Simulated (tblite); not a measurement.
# Geometry relaxation of C6H10F3N

- system: C6H10F3N
- method: GFN2-xTB geometry optimisation, gas phase (tblite 0.8.0)

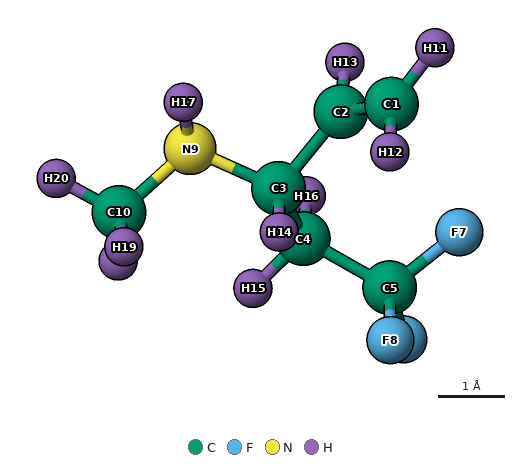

**Figure 1.** The input geometry (ball-and-stick view, seen at a tilt; atoms are numbered from 1 in the order of the input).

**Input**
```
{"job": {"xc": "GFN2-xTB", "basis": "xTB", "kind": "relax"}, "charge": 0, "multiplicity": 1}
C     -0.293700     2.527600     0.657400
C     -0.256500     1.525700    -0.231700
C     -0.247800     0.056400     0.157200
C      1.016800    -0.638500    -0.332300
C      2.250700    -0.156800     0.403600
F      3.315700    -0.913500     0.048000
F      2.562100     1.125200     0.094400
F      2.118000    -0.248000     1.741100
N     -1.451300    -0.525800    -0.476800
C     -1.835600    -1.810900     0.102800
H     -0.294200     3.560200     0.316600
H     -0.352700     2.355000     1.730900
H     -0.208000     1.758900    -1.274300
H     -0.340700    -0.031400     1.242000
H      0.941000    -1.715800    -0.142700
H      1.150700    -0.515600    -1.392800
H     -2.235900     0.123300    -0.324500
H     -1.084000    -2.587100    -0.099000
H     -1.998100    -1.731900     1.183800
H     -2.761600    -2.146300    -0.352900
```

The first line tells a small driver script what to run in tblite; the rest is the geometry in Å.

Launch command:
```bash
OMP_NUM_THREADS=1 python <driver script> task.json out
```

**Output**
```
step      E/eV     max force
  0    -953.42163    1.597
  1    -953.48064    1.090
  2    -953.50436    0.429
  3    -953.51372    0.171
  4    -953.51853    0.174
  5    -953.52162    0.161
  6    -953.52529    0.174
  7    -953.52828    0.118
  8    -953.53035    0.091
  9    -953.53158    0.087
 10    -953.53243    0.081
 11    -953.53304    0.046
 12    -953.53344    0.038
 13    -953.53344    0.038
 14    -953.53359    0.031
 15    -953.53388    0.031
 16    -953.53399    0.031
 17    -953.53428    0.031
 18    -953.53447    0.042
 19    -953.53468    0.042
 20    -953.53491    0.044
 21    -953.53515    0.037
 22    -953.53533    0.035
 23    -953.53551    0.039
 24    -953.53573    0.033
 25    -953.53595    0.036
 26    -953.53613    0.028
 27    -953.53625    0.023
 28    -953.53634    0.019
 29    -953.53642    0.021
 30    -953.53649    0.021
 31    -953.53657    0.018
 32    -953.53665    0.025
 33    -953.53676    0.028
 34    -953.53686    0.030
 35    -953.53697    0.033
 36    -953.53709    0.031
 37    -953.53726    0.033
 38    -953.53749    0.034
 39    -953.53777    0.047
 40    -953.53806    0.043
 41    -953.53831    0.041
 42    -953.53850    0.033
 43    -953.53863    0.031
 44    -953.53874    0.032
 45    -953.53884    0.024
 46    -953.53892    0.022
 47    -953.53898    0.014
 48    -953.53903    0.016
 49    -953.53908    0.016
 50    -953.53914    0.020
 51    -953.53920    0.016
 52    -953.53925    0.014
 53    -953.53929    0.015
 54    -953.53934    0.016
 55    -953.53940    0.017
 56    -953.53947    0.021
 57    -953.53957    0.024
 58    -953.53971    0.027
 59    -953.53988    0.031
 60    -953.54003    0.024
 61    -953.54013    0.024
 62    -953.54021    0.024
 63    -953.54029    0.022
 64    -953.54040    0.022
 65    -953.54052    0.020
 66    -953.54061    0.020
 67    -953.54066    0.015
 68    -953.54069    0.013
 69    -953.54071    0.011
 70    -953.54074    0.011
 71    -953.54076    0.010
 72    -953.54078    0.011
 73    -953.54080    0.010
 74    -953.54082    0.010
 75    -953.54084    0.010
 76    -953.54086    0.007
 77    -953.54087    0.007
 78    -953.54088    0.009
 79    -953.54089    0.008
 80    -953.54090    0.007
 81    -953.54091    0.008
 82    -953.54092    0.008
 83    -953.54092    0.007
 84    -953.54093    0.007
 85    -953.54093    0.006
 86    -953.54094    0.007
 87    -953.54094    0.005
 88    -953.54095    0.005
 89    -953.54095    0.004
```

**Trajectory as extended XYZ (Å, eV, eV/Å), 12 frames, from step=0 to step=89**
```
20
Properties=species:S:1:pos:R:3:forces:R:3 step=0 energy=-953.42163
C    -0.2937    2.5276    0.6574   -0.1240  -0.6440  -0.6130
C    -0.2565    1.5257   -0.2317    0.2960   0.6390   1.4330
C    -0.2478    0.0564    0.1572   -1.0670   0.8010  -0.6250
C     1.0168   -0.6385   -0.3323   -0.0800  -0.5610   0.4860
C     2.2507   -0.1568    0.4036   -0.0740   0.0840  -0.4140
F     3.3157   -0.9135    0.0480   -0.1300   0.3440   0.3070
F     2.5621    1.1252    0.0944    0.0530  -0.5530   0.3620
F     2.1180   -0.2480    1.7411    0.2380   0.1550  -0.4170
N    -1.4513   -0.5258   -0.4768    0.0090  -0.2470   0.2010
C    -1.8356   -1.8109    0.1028    0.1290   0.0360  -0.1160
H    -0.2942    3.5602    0.3166   -0.0090  -0.3450   0.2190
H    -0.3527    2.3550    1.7309    0.0870   0.0700  -0.4040
H    -0.2080    1.7589   -1.2743    0.0030  -0.1580  -0.3440
H    -0.3407   -0.0314    1.2420    0.2400  -0.0040   0.3600
H     0.9410   -1.7158   -0.1427    0.0230   0.0920   0.0550
H     1.1507   -0.5156   -1.3928    0.0790   0.2540  -0.4250
H    -2.2359    0.1233   -0.3245    0.4680  -0.2570  -0.1570
H    -1.0840   -2.5871   -0.0990   -0.1090   0.3660   0.0760
H    -1.9981   -1.7319    1.1838    0.0760  -0.1440   0.1270
H    -2.7616   -2.1463   -0.3529   -0.1070   0.0720  -0.1080
20
Properties=species:S:1:pos:R:3:forces:R:3 step=8 energy=-953.53035
C    -0.3046    2.5192    0.6514    0.0380   0.0160   0.0220
C    -0.2435    1.5254   -0.2146    0.0050   0.0610  -0.0190
C    -0.2732    0.0702    0.1605   -0.0420   0.0670   0.0460
C     0.9996   -0.6470   -0.3323   -0.0090   0.0630   0.0240
C     2.2385   -0.1590    0.3855    0.0160   0.0040   0.0160
F     3.3155   -0.8981    0.0619    0.0050  -0.0110  -0.0170
F     2.5660    1.1106    0.1088   -0.0210   0.0020  -0.0410
F     2.1275   -0.2345    1.7217   -0.0240  -0.0100   0.0130
N    -1.4444   -0.5388   -0.4658    0.0120   0.0150   0.0440
C    -1.8418   -1.8074    0.1116    0.0310   0.0020   0.0060
H    -0.2925    3.5502    0.3375   -0.0080  -0.0650  -0.0070
H    -0.3439    2.3516    1.7168   -0.0080  -0.0290  -0.0450
H    -0.2010    1.7169   -1.2787    0.0020  -0.0220   0.0330
H    -0.3114   -0.0179    1.2626   -0.0040  -0.0250   0.0120
H     0.9219   -1.7163   -0.1325    0.0220   0.0020  -0.0560
H     1.1365   -0.4856   -1.4032   -0.0310  -0.0270   0.0400
H    -2.2207    0.1115   -0.3814    0.0370   0.0190  -0.0680
H    -1.0761   -2.5524   -0.0969   -0.0260  -0.0610  -0.0200
H    -1.9886   -1.7638    1.2020   -0.0330   0.0070  -0.0330
H    -2.7689   -2.1238   -0.3639    0.0370  -0.0080   0.0510
20
Properties=species:S:1:pos:R:3:forces:R:3 step=16 energy=-953.53399
C    -0.3005    2.5200    0.6524    0.0040   0.0040   0.0110
C    -0.2425    1.5261   -0.2126    0.0000   0.0140  -0.0020
C    -0.2740    0.0732    0.1693   -0.0130   0.0210   0.0050
C     0.9972   -0.6428   -0.3286   -0.0050   0.0130   0.0070
C     2.2378   -0.1577    0.3852    0.0130   0.0020   0.0050
F     3.3137   -0.8978    0.0607    0.0100  -0.0110  -0.0110
F     2.5640    1.1109    0.1032   -0.0040   0.0090  -0.0130
F     2.1269   -0.2325    1.7216   -0.0020   0.0080   0.0080
N    -1.4383   -0.5397   -0.4621    0.0080  -0.0100   0.0050
C    -1.8392   -1.8074    0.1138   -0.0030  -0.0060   0.0020
H    -0.2917    3.5496    0.3373    0.0050  -0.0300   0.0080
H    -0.3438    2.3446    1.7157    0.0010   0.0100  -0.0160
H    -0.1990    1.7099   -1.2774    0.0010  -0.0020   0.0240
H    -0.3113   -0.0171    1.2717   -0.0130  -0.0080  -0.0130
H     0.9213   -1.7138   -0.1401    0.0090  -0.0110  -0.0100
H     1.1264   -0.4806   -1.3993   -0.0110   0.0080   0.0100
H    -2.2140    0.1135   -0.4056    0.0160  -0.0090  -0.0240
H    -1.0802   -2.5593   -0.0987   -0.0140  -0.0160   0.0070
H    -1.9908   -1.7661    1.2030    0.0020   0.0140  -0.0120
H    -2.7671   -2.1224   -0.3586   -0.0040   0.0000   0.0100
20
Properties=species:S:1:pos:R:3:forces:R:3 step=24 energy=-953.53573
C    -0.2971    2.5184    0.6597   -0.0070   0.0040   0.0000
C    -0.2451    1.5240   -0.2054    0.0090   0.0120   0.0080
C    -0.2773    0.0699    0.1725   -0.0140   0.0160   0.0020
C     0.9981   -0.6387   -0.3233   -0.0110   0.0000  -0.0190
C     2.2414   -0.1542    0.3844    0.0030   0.0090  -0.0030
F     3.3145   -0.8979    0.0578    0.0040  -0.0040   0.0030
F     2.5668    1.1122    0.0916    0.0110   0.0180   0.0030
F     2.1357   -0.2209    1.7215    0.0030   0.0090   0.0020
N    -1.4294   -0.5513   -0.4736   -0.0010  -0.0080   0.0170
C    -1.8416   -1.8101    0.1149   -0.0180   0.0000   0.0080
H    -0.2834    3.5462    0.3395    0.0050  -0.0160   0.0140
H    -0.3428    2.3500    1.7241    0.0030  -0.0100  -0.0280
H    -0.1968    1.7113   -1.2698   -0.0080  -0.0120   0.0300
H    -0.3270   -0.0236    1.2738    0.0050  -0.0100  -0.0110
H     0.9272   -1.7117   -0.1477   -0.0070  -0.0220   0.0180
H     1.1178   -0.4668   -1.3928    0.0220   0.0020  -0.0240
H    -2.2054    0.1030   -0.4409    0.0070  -0.0150  -0.0200
H    -1.0950   -2.5773   -0.0901   -0.0020   0.0260   0.0050
H    -1.9902   -1.7527    1.2035    0.0050   0.0010   0.0020
H    -2.7754   -2.1192   -0.3489   -0.0120  -0.0020  -0.0060
20
Properties=species:S:1:pos:R:3:forces:R:3 step=32 energy=-953.53665
C    -0.2957    2.5160    0.6655    0.0010  -0.0080   0.0070
C    -0.2476    1.5215   -0.1994    0.0030   0.0110  -0.0090
C    -0.2792    0.0665    0.1722   -0.0130   0.0120  -0.0030
C     1.0008   -0.6355   -0.3244   -0.0150  -0.0040  -0.0100
C     2.2443   -0.1483    0.3818   -0.0080   0.0050   0.0020
F     3.3154   -0.8964    0.0575    0.0020   0.0110   0.0140
F     2.5724    1.1167    0.0845    0.0050   0.0040  -0.0110
F     2.1387   -0.2074    1.7191    0.0050  -0.0040   0.0070
N    -1.4263   -0.5591   -0.4788    0.0020  -0.0010  -0.0070
C    -1.8490   -1.8094    0.1192    0.0040   0.0030   0.0000
H    -0.2760    3.5442    0.3471   -0.0040  -0.0210   0.0120
H    -0.3415    2.3447    1.7288    0.0040  -0.0030  -0.0020
H    -0.1995    1.7090   -1.2629   -0.0050   0.0030  -0.0040
H    -0.3305   -0.0348    1.2723    0.0050   0.0020  -0.0030
H     0.9296   -1.7084   -0.1470    0.0110  -0.0200   0.0070
H     1.1234   -0.4639   -1.3940    0.0010  -0.0010  -0.0140
H    -2.2013    0.0964   -0.4749    0.0110   0.0030   0.0070
H    -1.1044   -2.5794   -0.0814   -0.0030  -0.0050   0.0090
H    -1.9941   -1.7443    1.2081   -0.0110   0.0070  -0.0070
H    -2.7846   -2.1175   -0.3424    0.0060   0.0050   0.0050
20
Properties=species:S:1:pos:R:3:forces:R:3 step=40 energy=-953.53806
C    -0.2922    2.4960    0.6814    0.0050   0.0100   0.0050
C    -0.2507    1.5155   -0.1996    0.0110   0.0180  -0.0010
C    -0.2753    0.0574    0.1577   -0.0260   0.0090   0.0170
C     1.0104   -0.6385   -0.3321   -0.0100   0.0050   0.0070
C     2.2463   -0.1333    0.3761    0.0130  -0.0110  -0.0040
F     3.3221   -0.8830    0.0736    0.0270  -0.0010  -0.0120
F     2.5735    1.1274    0.0604   -0.0080  -0.0040   0.0010
F     2.1335   -0.1744    1.7138   -0.0180   0.0210  -0.0060
N    -1.4189   -0.5707   -0.4950   -0.0010  -0.0150  -0.0360
C    -1.8624   -1.8019    0.1272   -0.0040   0.0040   0.0070
H    -0.2727    3.5289    0.3807   -0.0170   0.0030  -0.0090
H    -0.3304    2.3111    1.7425    0.0130  -0.0230   0.0010
H    -0.2157    1.7189   -1.2604    0.0130  -0.0020  -0.0100
H    -0.3295   -0.0474    1.2559    0.0010  -0.0100   0.0420
H     0.9505   -1.7104   -0.1411   -0.0090  -0.0030  -0.0170
H     1.1327   -0.4752   -1.4034    0.0110  -0.0080   0.0040
H    -2.1849    0.0947   -0.5202   -0.0050  -0.0160   0.0120
H    -1.1240   -2.5851   -0.0450   -0.0060   0.0130   0.0060
H    -2.0197   -1.7078    1.2120   -0.0010   0.0060   0.0080
H    -2.7978   -2.1115   -0.3337    0.0130   0.0060  -0.0170
20
Properties=species:S:1:pos:R:3:forces:R:3 step=48 energy=-953.53903
C    -0.2879    2.4827    0.6932   -0.0020  -0.0010   0.0020
C    -0.2507    1.5116   -0.1983    0.0100  -0.0010   0.0020
C    -0.2731    0.0513    0.1515   -0.0080  -0.0020   0.0000
C     1.0165   -0.6415   -0.3358   -0.0030   0.0030  -0.0010
C     2.2486   -0.1238    0.3707    0.0040  -0.0020   0.0000
F     3.3313   -0.8702    0.0845    0.0010  -0.0130  -0.0020
F     2.5718    1.1340    0.0388   -0.0120   0.0030  -0.0040
F     2.1266   -0.1445    1.7079    0.0030   0.0070   0.0020
N    -1.4119   -0.5797   -0.5077   -0.0040  -0.0060  -0.0140
C    -1.8721   -1.7946    0.1333   -0.0040  -0.0030   0.0020
H    -0.2781    3.5193    0.4048   -0.0020  -0.0030   0.0020
H    -0.3149    2.2795    1.7514    0.0030   0.0090   0.0030
H    -0.2207    1.7236   -1.2578    0.0030  -0.0080   0.0000
H    -0.3324   -0.0595    1.2498    0.0090   0.0000   0.0050
H     0.9595   -1.7134   -0.1432   -0.0010   0.0020   0.0020
H     1.1411   -0.4838   -1.4075   -0.0050   0.0080  -0.0020
H    -2.1757    0.0871   -0.5509    0.0050   0.0110   0.0010
H    -1.1381   -2.5867   -0.0131    0.0080   0.0060   0.0060
H    -2.0415   -1.6754    1.2138   -0.0100  -0.0050   0.0040
H    -2.8034   -2.1053   -0.3346    0.0050  -0.0050  -0.0080
20
Properties=species:S:1:pos:R:3:forces:R:3 step=56 energy=-953.53947
C    -0.2854    2.4768    0.6997   -0.0050   0.0040  -0.0050
C    -0.2489    1.5083   -0.1946    0.0070  -0.0080   0.0070
C    -0.2717    0.0476    0.1515   -0.0050  -0.0130   0.0030
C     1.0175   -0.6433   -0.3374    0.0080   0.0010   0.0030
C     2.2482   -0.1204    0.3670    0.0100   0.0100   0.0020
F     3.3319   -0.8682    0.0887    0.0010  -0.0020  -0.0030
F     2.5673    1.1352    0.0231    0.0150   0.0080  -0.0130
F     2.1271   -0.1261    1.7043   -0.0070  -0.0110   0.0030
N    -1.4092   -0.5823   -0.5108   -0.0110  -0.0060  -0.0050
C    -1.8777   -1.7913    0.1352    0.0030  -0.0080   0.0030
H    -0.2812    3.5138    0.4139    0.0100   0.0100  -0.0030
H    -0.3070    2.2721    1.7579   -0.0070   0.0000  -0.0040
H    -0.2185    1.7196   -1.2545   -0.0080   0.0110   0.0090
H    -0.3307   -0.0668    1.2490   -0.0010   0.0020   0.0140
H     0.9628   -1.7153   -0.1456    0.0010   0.0010  -0.0050
H     1.1403   -0.4815   -1.4088   -0.0020  -0.0090  -0.0010
H    -2.1684    0.0888   -0.5642   -0.0130   0.0030   0.0020
H    -1.1378   -2.5811    0.0086    0.0070  -0.0060   0.0010
H    -2.0637   -1.6640    1.2121   -0.0150   0.0070  -0.0020
H    -2.8003   -2.1113   -0.3443    0.0110   0.0070  -0.0060
20
Properties=species:S:1:pos:R:3:forces:R:3 step=64 energy=-953.54040
C    -0.2830    2.4712    0.7106    0.0080   0.0040   0.0030
C    -0.2463    1.5027   -0.1833   -0.0190   0.0000  -0.0010
C    -0.2709    0.0410    0.1566    0.0110  -0.0140  -0.0100
C     1.0192   -0.6450   -0.3399    0.0220  -0.0030   0.0010
C     2.2515   -0.1136    0.3565    0.0070   0.0070   0.0090
F     3.3349   -0.8678    0.0937   -0.0120  -0.0030  -0.0090
F     2.5747    1.1354   -0.0083    0.0030  -0.0030  -0.0040
F     2.1273   -0.0976    1.6935    0.0030  -0.0010   0.0030
N    -1.4076   -0.5849   -0.5111   -0.0080  -0.0080   0.0080
C    -1.8860   -1.7889    0.1369   -0.0030  -0.0020  -0.0010
H    -0.2737    3.5074    0.4228   -0.0010   0.0200   0.0000
H    -0.3058    2.2679    1.7683   -0.0010  -0.0040   0.0180
H    -0.2206    1.7182   -1.2419    0.0090   0.0030  -0.0170
H    -0.3288   -0.0797    1.2536   -0.0050   0.0020  -0.0020
H     0.9742   -1.7179   -0.1501   -0.0120   0.0080   0.0110
H     1.1338   -0.4838   -1.4122   -0.0030   0.0020  -0.0050
H    -2.1640    0.0892   -0.5749    0.0030  -0.0110   0.0050
H    -1.1297   -2.5696    0.0543   -0.0170   0.0080   0.0100
H    -2.1214   -1.6455    1.2026    0.0070  -0.0040  -0.0160
H    -2.7831   -2.1279   -0.3767    0.0080  -0.0040  -0.0030
20
Properties=species:S:1:pos:R:3:forces:R:3 step=72 energy=-953.54078
C    -0.2795    2.4656    0.7205   -0.0030   0.0010   0.0030
C    -0.2484    1.5004   -0.1776    0.0020   0.0020  -0.0020
C    -0.2706    0.0368    0.1557    0.0050  -0.0010   0.0000
C     1.0222   -0.6437   -0.3412    0.0060  -0.0050   0.0010
C     2.2550   -0.1062    0.3496    0.0020  -0.0020   0.0000
F     3.3356   -0.8670    0.0952   -0.0010  -0.0030  -0.0050
F     2.5820    1.1370   -0.0315   -0.0030  -0.0010   0.0030
F     2.1310   -0.0738    1.6862    0.0050   0.0040  -0.0010
N    -1.4038   -0.5922   -0.5159   -0.0010   0.0040   0.0080
C    -1.8943   -1.7876    0.1387    0.0020  -0.0020   0.0000
H    -0.2692    3.5035    0.4377    0.0000   0.0050  -0.0020
H    -0.3019    2.2586    1.7779    0.0000  -0.0070   0.0080
H    -0.2205    1.7203   -1.2356   -0.0010   0.0040  -0.0080
H    -0.3295   -0.0885    1.2518   -0.0070   0.0060   0.0040
H     0.9792   -1.7157   -0.1465   -0.0020  -0.0010   0.0040
H     1.1328   -0.4863   -1.4146   -0.0010   0.0000   0.0000
H    -2.1575    0.0833   -0.5907   -0.0070   0.0020  -0.0080
H    -1.1342   -2.5665    0.0908    0.0060  -0.0030  -0.0020
H    -2.1584   -1.6285    1.1948   -0.0040   0.0010   0.0000
H    -2.7753   -2.1388   -0.3943    0.0010  -0.0010   0.0010
20
Properties=species:S:1:pos:R:3:forces:R:3 step=80 energy=-953.54090
C    -0.2797    2.4664    0.7211   -0.0020  -0.0010  -0.0010
C    -0.2480    1.5025   -0.1783    0.0000  -0.0030   0.0010
C    -0.2715    0.0391    0.1567    0.0040  -0.0040   0.0000
C     1.0209   -0.6440   -0.3388    0.0020   0.0000   0.0020
C     2.2561   -0.1071    0.3485   -0.0030  -0.0010  -0.0030
F     3.3345   -0.8702    0.0905   -0.0020   0.0040   0.0010
F     2.5833    1.1354   -0.0343   -0.0010  -0.0040   0.0000
F     2.1369   -0.0730    1.6856    0.0010  -0.0020  -0.0060
N    -1.4045   -0.5911   -0.5144    0.0000   0.0010   0.0010
C    -1.8933   -1.7884    0.1381    0.0010   0.0000  -0.0030
H    -0.2692    3.5049    0.4398    0.0010   0.0040   0.0010
H    -0.3028    2.2564    1.7780   -0.0010   0.0010   0.0030
H    -0.2191    1.7230   -1.2362   -0.0010   0.0000  -0.0030
H    -0.3316   -0.0830    1.2531   -0.0020  -0.0020   0.0010
H     0.9768   -1.7157   -0.1417   -0.0020   0.0060   0.0020
H     1.1307   -0.4887   -1.4127   -0.0020  -0.0030   0.0040
H    -2.1596    0.0828   -0.5911    0.0020   0.0000  -0.0020
H    -1.1298   -2.5642    0.0947    0.0050   0.0020   0.0010
H    -2.1658   -1.6307    1.1924    0.0050   0.0040   0.0000
H    -2.7693   -2.1437   -0.4002   -0.0030   0.0000  -0.0030
20
Properties=species:S:1:pos:R:3:forces:R:3 step=89 energy=-953.54095
C    -0.2803    2.4663    0.7224    0.0010  -0.0010   0.0000
C    -0.2485    1.5029   -0.1778    0.0020  -0.0010   0.0020
C    -0.2720    0.0395    0.1571    0.0020  -0.0030  -0.0020
C     1.0201   -0.6447   -0.3371    0.0010  -0.0010   0.0010
C     2.2564   -0.1073    0.3472   -0.0020   0.0000  -0.0010
F     3.3345   -0.8702    0.0878   -0.0020   0.0020   0.0000
F     2.5827    1.1350   -0.0372   -0.0010  -0.0020   0.0020
F     2.1393   -0.0727    1.6844    0.0020   0.0010  -0.0030
N    -1.4034   -0.5910   -0.5162   -0.0020   0.0000   0.0020
C    -1.8924   -1.7876    0.1373   -0.0010   0.0000   0.0000
H    -0.2686    3.5052    0.4429   -0.0020   0.0020  -0.0030
H    -0.3035    2.2551    1.7791    0.0000   0.0000   0.0040
H    -0.2200    1.7236   -1.2357    0.0010   0.0010   0.0000
H    -0.3340   -0.0828    1.2534    0.0000   0.0000  -0.0010
H     0.9753   -1.7157   -0.1364    0.0010   0.0020   0.0000
H     1.1283   -0.4929   -1.4116    0.0000  -0.0030   0.0020
H    -2.1584    0.0827   -0.5951   -0.0010   0.0000  -0.0010
H    -1.1272   -2.5621    0.0974   -0.0010   0.0000  -0.0010
H    -2.1666   -1.6275    1.1908    0.0010   0.0000   0.0000
H    -2.7669   -2.1452   -0.4019    0.0000   0.0000  -0.0010
```

**Results in brief**

```json
{"quantity": "outcome", "value": "converged"}
{"quantity": "total energy", "value": "−953.5410 eV"}
{"quantity": "hardware", "value": "1 CPU thread, shared host"}
{"quantity": "wall time", "value": "0.73 s"}
{"quantity": "peak memory", "value": "0.2 GiB"}
```

Hardware used: one thread of Intel Xeon Platinum 8488C. The machine was shared with other jobs.
